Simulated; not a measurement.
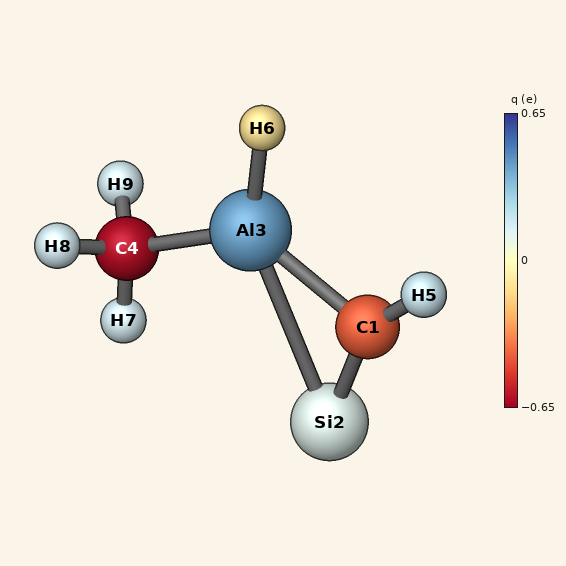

Atoms are coloured by their Mulliken charges. The geometry was computed by an optimisation with PBE0-D4/def2-TZVP. No frequency run is at hand to confirm it as a minimum. Properties computed with RKS PBE0-D4/def2-TZVP.

Give the Mulliken charges atom by atom.

| atom | value (e) |
| --- | --- |
| C1 | −0.41 |
| Si2 | 0.11 |
| Al3 | 0.41 |
| C4 | −0.60 |
| H5 | 0.17 |
| H6 | −0.10 |
| H7 | 0.14 |
| H8 | 0.14 |
| H9 | 0.14 |

Mulliken values depend strongly on the basis set and can even reverse the polarity of a bond.

The PBE0-D4/def2-TZVP relaxation behind this (9 atoms in its input) took 2 min (wall time) on 2 threads of Arm Neoverse V2. The host was shared, so the time is rough. The program was a development build.
